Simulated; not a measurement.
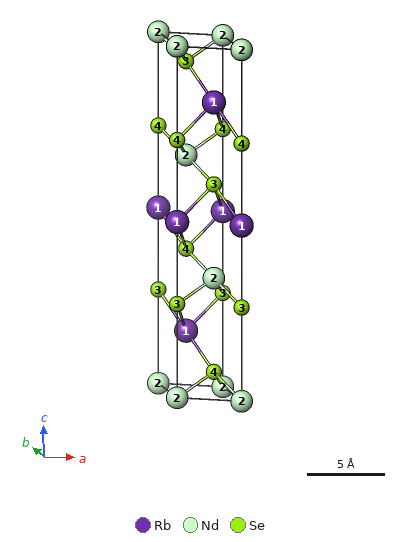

The input geometry (ball-and-stick view of the cell 3 times as large as that of the calculation, set on its symmetry axes, seen slightly off an axis; atoms are numbered from 1 in the order of the input). An atom can appear more than once, as a periodic image. Near neighbours in the periodic cell (some may lie outside the picture): Rb has 6 Se at 3.44 Å; Nd has 6 Se at 2.95 Å; Se has 3 Nd at 2.95 Å and 3 Rb at 3.44 Å.

Single-point calculation, with input and output: RbNdSe$_{2}$

- system: RbNdSe$_{2}$ (R-3m, 4 atoms in the cell)
- method: DFT PBEsol+U, spin-orbit coupling, plane waves, PAW, Ueff = 6 eV on Nd f

The run did not end well. It belongs to a series of runs on one base structure; here: spin-orbit coupling, moments along [0, 1, 0]. Figures and captions count atoms from 1; the log counts them from 0 in places.

## Input file
```yaml
crystal:
  lattice:
    - [2.1654671486, 1.2502330412, 7.861472087]
    - [-2.1654671486, 1.2502330412, 7.861472087]
    - [0.0, -2.5004660823, 7.861472087]
  atoms:
    - { symbol: Rb, position: [0.5, 0.5, 0.5] }
    - { symbol: Nd, position: [0.0, 0.0, 0.0], spin: 3.3, spin_axis: [0.0, 1.0, 0.0] }
    - { symbol: Se, position: [0.2667, 0.2667, 0.2667] }
    - { symbol: Se, position: [0.7333, 0.7333, 0.7333] }
basis:
  ecutwfc: 420
  ecutrho_ratio: 4
kpoints:
  mp_grid: { grid: [6, 6, 6] }
hamiltonian:
  xc: pbesol
  hubbard: { sites: [{ species: Nd, l: f, u_eff: 6.0 }] }
scf:
  occupations: { method: gaussian, width: 0.05 }
  lower_state_search: "off"
  convergence: { dr2_threshold: 1.0e-09 }
output:
  forces: true
  stress: true
  eigenvalues: true
  populations: true
  hubbard: { sites: [{ species: Nd, l: f }] }
magnetization:
  noncollinear: true
  spin_orbit: true
checkpoint:
  read: start.run
  write: ck
  compress: false
  write_wavefunctions: false
  write_every: 100000
```

Machine: 4 threads of Arm Neoverse V1, 24 GiB of memory available, shared host.

Command:
```bash
dft run input.yaml --threads 4 --pin off --max-ram 9216MiB --backend cpu --events-out ev --progress --plain --runs-dir out
```

## Output
```
Warning: output.stress: scf.convergence.dr2_threshold = 1e-9 eV is looser than the 4e-10 eV advised for a printed stress (1e-10 eV for each atom of the cell: 4). What an SCF threshold leaves in a stress goes as its square root, and in the free energy as the threshold itself, and one threshold admits the most on a small cell: of the crystals measured, under no hybrid functional and no lock of the moments, on runs that ended without the residual-converged pass, on stresses that held no estimate of that error, the worst erred by over 100 MPa in a component at 1e-7 eV an atom and by under 5 at 1e-10. Set scf.convergence.dr2_threshold to 4e-10 eV or tighter. The threshold is an SCF's pass mark: one that does not reach it within its budget of iterations ends unconverged, or closes short of it on a stop that the run arms, and scf.convergence.dr2_threshold's page says what that costs each kind of run
Warning: checkpoint.read: spin treatment differs: saved collinear, current noncollinear; the saved charge density seeds this run and the saved magnetisation is not carried: the magnetisation starts from this deck's starting moments; the saved density holds an absolute magnetisation of 3.2e0 μB; saved orbitals, DFT+U occupations, PAW projector densities and the kinetic-energy density are not carried
Warning: checkpoint.read: this run does not keep the saved density whole: its symmetry group (2 unitary and 2 antiunitary operations, among those of the magnetic group BNS 12.62 as this input orients it) does not hold it: RMS lost 1.13e-2 e/Å³; density tolerance 1.0e-4; the SCF starts from the saved density, and no density that it builds holds that part; to read the state as it was made, give this input the starting moments and other settings that lowered the symmetry of the run that wrote it (that run's record.json, where it wrote one, keeps its input and symmetry notices), where this input takes them, or set crystal.symmetry.detect: false where this input takes that
basis.fft_grid_basis auto: the FFT boxes are laid along the combinations [[1, 0, -1], [0, 1, -1], [0, 0, 1]] of the cell's own vectors, 4.331, 4.331 and 8.250 Å long. The dense box has 30×30×60 points. Along the cell's own vectors, as sized, it would have 60×60×60, 4.00 times as many. basis.fft_grid_basis: typed keeps the cell's own vectors: state it where this run's energies or levels are differenced outside the engine with another run's, or held beside a run that keeps those vectors.
Rb: projections on atomic orbitals take those of the free atom [Ar 3d10] 4s2 4p6 5s1, of charge +0.00 (hamiltonian.pseudopotentials.projection_atoms); the dataset's partial waves leave at most 8.4e-9 of an orbital's norm unspanned inside its sphere
Nd: projections on atomic orbitals take those of the free atom [Kr 4d10] 4f4 5s2 5p6 5d0 6s2, of charge +0.00 (hamiltonian.pseudopotentials.projection_atoms); the dataset's partial waves leave at most 1.0e-3 of an orbital's norm unspanned inside its sphere
Se: projections on atomic orbitals take those of the free atom [Ar] 3d10 4s2 4p4, of charge +0.00 (hamiltonian.pseudopotentials.projection_atoms); the dataset's partial waves leave at most 1.8e-9 of an orbital's norm unspanned inside its sphere
band count auto-derived: 72, from the close of a first SCF at 66 (N_el = 55.0; filled up to band 55; 66 by the electrons, moments and atoms)
Engine: dft, aarch64-unknown-linux-gnu
Pseudopotentials: kind: paw_fr
Pseudopotential: Rb, paw_fr, valence charge 9, recommended cutoff 420 eV (normal), Rb.paw#standard-fr
Pseudopotential: Nd, paw_fr, valence charge 14, recommended cutoff 420 eV (normal), Nd.paw#standard-fr
Pseudopotential: Se, paw_fr, valence charge 16, recommended cutoff 420 eV (normal), Se.paw#standard-fr
Functional definition: PBEsol
  exchange = pbesol_x
  correlation = pbesol_c
Crystal: 4 atoms, lattice volume = 127.702 Å³
Basis set: ecut = 420 eV, 2499 PW (Γ), FFT grids on a1−a3, a2−a3, a3, exchange–correlation on 60×60×120 points (8 copies of the dense FFT grid, shifted against one another)
Bands: 66, of which v1, the nominal top of the filled ones, is band 55 counted from 1 (54 counted from 0)
Symmetry: 2 space group operations + 2 with time reversal
Magnetic group: BNS 12.62 (UNI 69), of the structure as read, at distance tolerance 5.0e-5 Å
k-points: 68 of 216 (time reversal used)
Projection manifold: j_resolved (fully-relativistic pseudo-atomic orbitals)
Non-local potential: Rb, projectors of the file, l = 0: 3, l = 1: 4, l = 2: 4
Non-local potential: Nd, projectors of the file, l = 0: 3, l = 1: 4, l = 2: 4, l = 3: 6
Non-local potential: Se, projectors of the file, l = 0: 2, l = 1: 4, l = 2: 6, l = 3: 2
PAW form: soft (Blöchl's): semilocal exchange-correlation on the pseudo side does not see the compensation charge
PAW frozen core: Rb, regenerated for the run's functional, and the local potential with it (the file was generated under x = pbe(κ = 0.804, μ = 0.2195149727645171), c = pbe(β = 0.06672455060314922))
PAW frozen core: Nd, regenerated for the run's functional, and the local potential with it (the file was generated under x = pbe(κ = 0.804, μ = 0.2195149727645171), c = pbe(β = 0.06672455060314922))
PAW frozen core: Se, regenerated for the run's functional, and the local potential with it (the file was generated under x = pbe(κ = 0.804, μ = 0.2195149727645171), c = pbe(β = 0.06672455060314922))
PAW one-centre angular grid: Rb, 110 points (default); XC on 64 Gauss nodes
PAW one-centre angular grid: Nd, 590 points (default); XC on 64 Gauss nodes
PAW one-centre angular grid: Se, 590 points (default); XC on 96 Gauss nodes
Initial density: the charge density (read from a saved state, or passed on in memory by this solve's first SCF, by the result behind which a high-spin start is tried, by an earlier step or by the calling program), spin-split by the starting moments, if any
Starting moments: Σ|m| = 3.3 μB on 1 of 4 sites
Initial wavefunctions: pseudopotential atomic-orbital guess
Functional: x = pbesol(κ = 0.804, μ = 0.12345679012345678), c = pbesol(β = 0.046)
SCF iter   1: F=—  HF=-21309.394957 eV  |F-HF|=—  |Δ(HF+E_count)|=         —  Δρ=2.29e-1  dr2=1.40e1  dr2_m=1.54e1  ethr=3.10e-3  |M|=4.00e0 ∫|m|=4.81e0 μB  |m|>n=0.0e0 m-floor=0.0e0 τ_xc=0.0e0 mc-row=0.0e0  β_m=1.00  ⟨swp⟩=7.0  Hψ=20088  notcnv=0  defer=12
preconditioner: auto → Kerker (q_TF=auto, 2.371 Å⁻¹)  [metal: Δε(μ)=0.007 eV  Ē_g=8.586 eV  σ=0.050 eV  W_gap=0.08  n_scr=28 (ndim 8)  ℏωp=17.7 eV  f_vac=0.072  D(μ)=14.89/eV (n_scr^D=214)]
spin=Noncollinear: Kerker preconditioning applied to the charge; magnetization (m_x, m_y, m_z) channels mix plain (no charge-response kernel on spin).
SCF iter   2: F=—  HF=-21309.522640 eV  |F-HF|=—  |Δ(HF+E_count)|=   1.28e-1  Δρ=3.88e-2  dr2=1.90e0  dr2_m=4.46e-1  ethr=3.10e-3  |M|=2.98e0 ∫|m|=3.32e0 μB  |m|>n=0.0e0 m-floor=0.0e0 τ_xc=1.8e-3 mc-row=0.0e0  β_m=0.30  ⟨swp⟩=5.1  Hψ=9353  notcnv=0  defer=245
preconditioner: auto → Resta (q_TF=auto, 2.371 Å⁻¹)  ε∞=4.5  [insulator: Δε(μ)=0.097 eV  Ē_g=9.327 eV  σ=0.050 eV  W_gap=0.75  n_scr=28 (ndim 8)  ℏωp=17.4 eV  f_vac=0.070  D(μ)=0.51/eV (n_scr^D=2)  ε∞_Penn≈4.5]
spin=Noncollinear: Resta preconditioning applied to the charge; magnetization (m_x, m_y, m_z) channels mix plain (no charge-response kernel on spin).
SCF iter   3: F=—  HF=-21311.888739 eV  |F-HF|=—  |Δ(HF+E_count)|=    2.37e0  Δρ=2.33e-2  dr2=7.51e-1  dr2_m=1.63e-1  ethr=3.10e-3  |M|=2.98e0 ∫|m|=3.31e0 μB  |m|>n=0.0e0 m-floor=0.0e0 τ_xc=1.7e-3 mc-row=0.0e0  β_m=0.30  ⟨swp⟩=3.1  Hψ=8334  notcnv=0  defer=295
SCF iter   4: F=—  HF=-21313.133732 eV  |F-HF|=—  |Δ(HF+E_count)|=    1.24e0  Δρ=1.46e-2  dr2=1.94e-1  dr2_m=6.60e-2  ethr=1.36e-3  |M|=2.98e0 ∫|m|=3.31e0 μB  |m|>n=0.0e0 m-floor=0.0e0 τ_xc=1.9e-3 mc-row=0.0e0  β_m=1.00  ⟨swp⟩=3.6  Hψ=8314  notcnv=0  defer=367
SCF iter   5: F=—  HF=-21313.871537 eV  |F-HF|=—  |Δ(HF+E_count)|=   7.38e-1  Δρ=4.41e-3  dr2=3.08e-2  dr2_m=3.07e-3  ethr=3.53e-4  |M|=2.97e0 ∫|m|=3.25e0 μB  |m|>n=0.0e0 m-floor=0.0e0 τ_xc=1.7e-3 mc-row=0.0e0  β_m=0.30  ⟨swp⟩=3.7  Hψ=7387  notcnv=0  defer=368
SCF iter   6: F=—  HF=-21314.186019 eV  |F-HF|=—  |Δ(HF+E_count)|=   3.14e-1  Δρ=3.31e-3  dr2=1.96e-2  dr2_m=2.74e-3  ethr=5.60e-5  |M|=2.97e0 ∫|m|=3.22e0 μB  |m|>n=0.0e0 m-floor=0.0e0 τ_xc=1.7e-3 mc-row=0.0e0  β_m=0.30  ⟨swp⟩=2.6  Hψ=7940  notcnv=0  defer=366
Mixer restart at iter 6: flushing history
spin-set hold released at iteration 6 (site moments contracting): the magnetisation degrees of freedom join the quasi-Newton model from the next iteration; the mixer history was flushed
SCF iter   7: F=—  HF=-21314.344297 eV  |F-HF|=—  |Δ(HF+E_count)|=   1.58e-1  Δρ=2.35e-3  dr2=9.04e-3  dr2_m=2.38e-3  ethr=3.57e-5  |M|=2.97e0 ∫|m|=3.20e0 μB  |m|>n=0.0e0 m-floor=0.0e0 τ_xc=1.6e-3 mc-row=0.0e0  β_m=0.65  ⟨swp⟩=2.5  Hψ=6962  notcnv=0  defer=366
SCF iter   8: F=—  HF=-21314.519080 eV  |F-HF|=—  |Δ(HF+E_count)|=         —  Δρ=1.75e-3  dr2=8.30e-4  dr2_m=1.28e-3  ethr=1.64e-5  |M|=2.95e0 ∫|m|=3.15e0 μB  |m|>n=0.0e0 m-floor=0.0e0 τ_xc=1.8e-3 mc-row=0.0e0  β_m=0.65  ⟨swp⟩=3.2  Hψ=8546  notcnv=0  defer=358
SCF iter   9: F=—  HF=-21314.525329 eV  |F-HF|=—  |Δ(HF+E_count)|=   6.25e-3  Δρ=1.04e-3  dr2=1.71e-4  dr2_m=5.90e-4  ethr=1.51e-6  |M|=2.95e0 ∫|m|=3.14e0 μB  |m|>n=0.0e0 m-floor=0.0e0 τ_xc=2.0e-3 mc-row=0.0e0  β_m=0.82  ⟨swp⟩=2.5  Hψ=9260  notcnv=0  defer=358
SCF iter  10: F=—  HF=-21314.542473 eV  |F-HF|=—  |Δ(HF+E_count)|=   1.71e-2  Δρ=5.69e-4  dr2=1.40e-4  dr2_m=1.54e-4  ethr=3.11e-7  |M|=2.92e0 ∫|m|=3.11e0 μB  |m|>n=0.0e0 m-floor=0.0e0 τ_xc=2.8e-3 mc-row=0.0e0  β_m=0.91  ⟨swp⟩=3.7  Hψ=11104  notcnv=0  defer=358
SCF iter  11: F=—  HF=-21314.551870 eV  |F-HF|=—  |Δ(HF+E_count)|=   9.40e-3  Δρ=5.58e-4  dr2=3.71e-5  dr2_m=1.23e-4  ethr=2.55e-7  |M|=2.91e0 ∫|m|=3.10e0 μB  |m|>n=0.0e0 m-floor=0.0e0 τ_xc=3.3e-3 mc-row=0.0e0  β_m=0.96  ⟨swp⟩=4.0  Hψ=9484  notcnv=0  defer=358
SCF iter  12: F=—  HF=-21314.559317 eV  |F-HF|=—  |Δ(HF+E_count)|=   7.45e-3  Δρ=4.62e-4  dr2=3.29e-5  dr2_m=8.54e-5  ethr=6.74e-8  |M|=2.90e0 ∫|m|=3.09e0 μB  |m|>n=0.0e0 m-floor=0.0e0 τ_xc=3.7e-3 mc-row=0.0e0  β_m=0.98  ⟨swp⟩=3.9  Hψ=9672  notcnv=0  defer=358
SCF iter  13: F=—  HF=-21314.568162 eV  |F-HF|=—  |Δ(HF+E_count)|=   8.84e-3  Δρ=4.58e-4  dr2=3.89e-5  dr2_m=7.55e-5  ethr=5.98e-8  |M|=2.90e0 ∫|m|=3.09e0 μB  |m|>n=0.0e0 m-floor=0.0e0 τ_xc=4.0e-3 mc-row=0.0e0  β_m=0.99  ⟨swp⟩=3.0  Hψ=8389  notcnv=0  defer=358
SCF iter  14: F=—  HF=-21314.571384 eV  |F-HF|=—  |Δ(HF+E_count)|=   3.22e-3  Δρ=4.58e-4  dr2=3.56e-5  dr2_m=7.39e-5  ethr=5.98e-8  |M|=2.89e0 ∫|m|=3.09e0 μB  |m|>n=0.0e0 m-floor=0.0e0 τ_xc=4.1e-3 mc-row=0.0e0  β_m=0.99  ⟨swp⟩=2.1  Hψ=6503  notcnv=0  defer=358
SCF iter  15: F=—  HF=-21314.572685 eV  |F-HF|=—  |Δ(HF+E_count)|=   1.30e-3  Δρ=4.64e-4  dr2=3.66e-5  dr2_m=7.65e-5  ethr=5.98e-8  |M|=2.89e0 ∫|m|=3.09e0 μB  |m|>n=0.0e0 m-floor=0.0e0 τ_xc=4.1e-3 mc-row=0.0e0  β_m=1.00  ⟨swp⟩=2.0  Hψ=4518  notcnv=0  defer=358
SCF iter  16: F=—  HF=-21314.570079 eV  |F-HF|=—  |Δ(HF+E_count)|=   2.61e-3  Δρ=4.40e-4  dr2=3.96e-5  dr2_m=6.60e-5  ethr=5.98e-8  |M|=2.90e0 ∫|m|=3.09e0 μB  |m|>n=0.0e0 m-floor=0.0e0 τ_xc=4.0e-3 mc-row=0.0e0  β_m=1.00  ⟨swp⟩=3.0  Hψ=9497  notcnv=0  defer=358
SCF iter  17: F=—  HF=-21314.570791 eV  |F-HF|=—  |Δ(HF+E_count)|=   7.13e-4  Δρ=4.46e-4  dr2=3.42e-5  dr2_m=7.07e-5  ethr=5.98e-8  |M|=2.89e0 ∫|m|=3.09e0 μB  |m|>n=0.0e0 m-floor=0.0e0 τ_xc=4.1e-3 mc-row=0.0e0  β_m=1.00  ⟨swp⟩=4.0  Hψ=9637  notcnv=0  defer=358
SCF iter  18: F=—  HF=-21314.602048 eV  |F-HF|=—  |Δ(HF+E_count)|=   3.13e-2  Δρ=5.33e-4  dr2=8.14e-5  dr2_m=1.14e-4  ethr=5.98e-8  |M|=2.89e0 ∫|m|=3.08e0 μB  |m|>n=0.0e0 m-floor=0.0e0 τ_xc=4.8e-3 mc-row=0.0e0  β_m=1.00  ⟨swp⟩=4.0  Hψ=9651  notcnv=0  defer=358
SCF iter  19: F=—  HF=-21314.645515 eV  |F-HF|=—  |Δ(HF+E_count)|=   4.35e-2  Δρ=1.00e-3  dr2=5.80e-4  dr2_m=5.74e-4  ethr=5.98e-8  |M|=2.89e0 ∫|m|=3.08e0 μB  |m|>n=0.0e0 m-floor=0.0e0 τ_xc=6.1e-3 mc-row=0.0e0  β_m=0.75  ⟨swp⟩=5.2  Hψ=10853  notcnv=0  defer=358
SCF iter  20: F=—  HF=-21314.549755 eV  |F-HF|=—  |Δ(HF+E_count)|=   9.58e-2  Δρ=3.28e-3  dr2=4.66e-3  dr2_m=5.41e-3  ethr=5.98e-8  |M|=2.89e0 ∫|m|=3.06e0 μB  |m|>n=0.0e0 m-floor=0.0e0 τ_xc=8.1e-3 mc-row=0.0e0  β_m=0.24  ⟨swp⟩=6.5  Hψ=11720  notcnv=0  defer=374
SCF iter  21: F=—  HF=-21314.630713 eV  |F-HF|=—  |Δ(HF+E_count)|=   8.10e-2  Δρ=1.64e-3  dr2=8.60e-4  dr2_m=1.74e-3  ethr=5.98e-8  |M|=2.89e0 ∫|m|=3.07e0 μB  |m|>n=0.0e0 m-floor=0.0e0 τ_xc=7.2e-3 mc-row=0.0e0  β_m=0.57  ⟨swp⟩=4.2  Hψ=10821  notcnv=0  defer=321
SCF iter  22: F=—  HF=-21314.563941 eV  |F-HF|=—  |Δ(HF+E_count)|=   6.68e-2  Δρ=4.03e-4  dr2=3.07e-5  dr2_m=5.92e-5  ethr=5.98e-8  |M|=2.89e0 ∫|m|=3.09e0 μB  |m|>n=0.0e0 m-floor=0.0e0 τ_xc=4.0e-3 mc-row=0.0e0  β_m=0.74  ⟨swp⟩=5.8  Hψ=14102  notcnv=0  defer=322
SCF iter  23: F=—  HF=-21314.631729 eV  |F-HF|=—  |Δ(HF+E_count)|=   6.78e-2  Δρ=1.83e-3  dr2=1.11e-3  dr2_m=2.05e-3  ethr=5.58e-8  |M|=2.88e0 ∫|m|=3.06e0 μB  |m|>n=0.0e0 m-floor=0.0e0 τ_xc=7.5e-3 mc-row=0.0e0  β_m=0.89  ⟨swp⟩=5.7  Hψ=14821  notcnv=0  defer=316  recentre
SCF iter  24: F=—  HF=-21314.638021 eV  |F-HF|=—  |Δ(HF+E_count)|=   6.29e-3  Δρ=6.94e-4  dr2=7.12e-5  dr2_m=2.21e-4  ethr=5.58e-8  |M|=2.89e0 ∫|m|=3.08e0 μB  |m|>n=0.0e0 m-floor=0.0e0 τ_xc=5.7e-3 mc-row=0.0e0  β_m=0.95  ⟨swp⟩=4.7  Hψ=12161  notcnv=0  defer=342
SCF iter  25: F=—  HF=-21314.649656 eV  |F-HF|=—  |Δ(HF+E_count)|=   1.16e-2  Δρ=2.26e-3  dr2=8.27e-4  dr2_m=2.52e-3  ethr=5.58e-8  |M|=2.89e0 ∫|m|=3.06e0 μB  |m|>n=0.0e0 m-floor=0.0e0 τ_xc=8.0e-3 mc-row=0.0e0  β_m=0.97  ⟨swp⟩=6.3  Hψ=12946  notcnv=0  defer=335  recentre
SCF iter  26: F=—  HF=-21314.641925 eV  |F-HF|=—  |Δ(HF+E_count)|=   7.73e-3  Δρ=2.52e-3  dr2=1.17e-3  dr2_m=3.15e-3  ethr=5.58e-8  |M|=2.89e0 ∫|m|=3.06e0 μB  |m|>n=0.0e0 m-floor=0.0e0 τ_xc=8.3e-3 mc-row=0.0e0  β_m=0.39  ⟨swp⟩=3.1  Hψ=10284  notcnv=0  defer=315
SCF iter  27: F=—  HF=-21314.670652 eV  |F-HF|=—  |Δ(HF+E_count)|=   2.87e-2  Δρ=1.16e-3  dr2=1.33e-4  dr2_m=4.69e-4  ethr=5.58e-8  |M|=2.89e0 ∫|m|=3.08e0 μB  |m|>n=0.0e0 m-floor=0.0e0 τ_xc=6.5e-3 mc-row=0.0e0  β_m=0.94  ⟨swp⟩=5.9  Hψ=12957  notcnv=0  defer=314
SCF iter  28: F=—  HF=-21314.660656 eV  |F-HF|=—  |Δ(HF+E_count)|=   1.00e-2  Δρ=9.34e-4  dr2=3.47e-4  dr2_m=4.45e-4  ethr=5.58e-8  |M|=2.89e0 ∫|m|=3.07e0 μB  |m|>n=0.0e0 m-floor=0.0e0 τ_xc=6.5e-3 mc-row=0.0e0  β_m=0.97  ⟨swp⟩=4.6  Hψ=12932  notcnv=0  defer=354
SCF iter  29: F=—  HF=-21314.596550 eV  |F-HF|=—  |Δ(HF+E_count)|=   6.41e-2  Δρ=8.06e-4  dr2=2.24e-4  dr2_m=2.69e-4  ethr=5.58e-8  |M|=2.89e0 ∫|m|=3.09e0 μB  |m|>n=0.0e0 m-floor=0.0e0 τ_xc=4.8e-3 mc-row=0.0e0  β_m=0.99  ⟨swp⟩=5.0  Hψ=14119  notcnv=0  defer=354
```

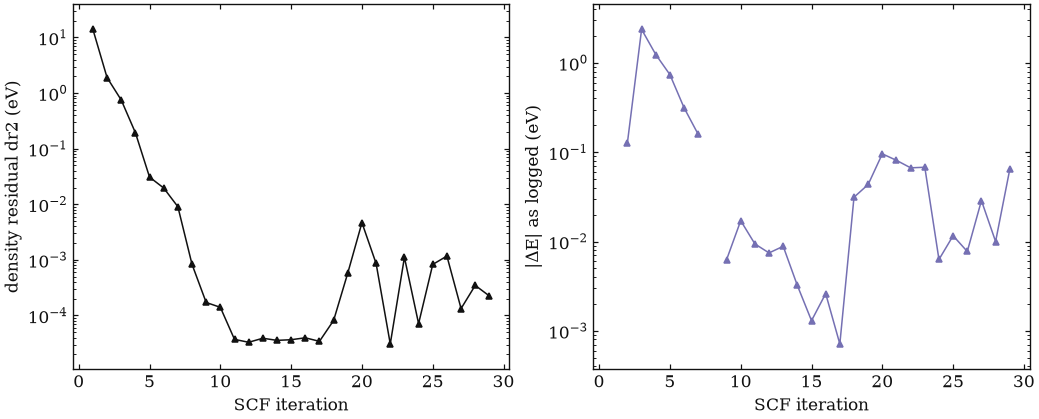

Convergence of the self-consistent field: density residual dr2 and size of the energy change against the SCF iteration. The run ended after 29 iterations.

```
Error: SIGTERM received: cancelled by the caller after 29 completed SCF iterations
```

## What the run reported

```csv
quantity,value
outcome,stopped at the time limit
space group (tolerance 0.01 Å),R-3m (166)
wall time,2.8 min (CPU time 11 min)
peak memory,2.2 GiB
```

The run was cut off by its time limit, so the output is incomplete. The program warns: the SCF threshold is looser than advised for the printed stress.
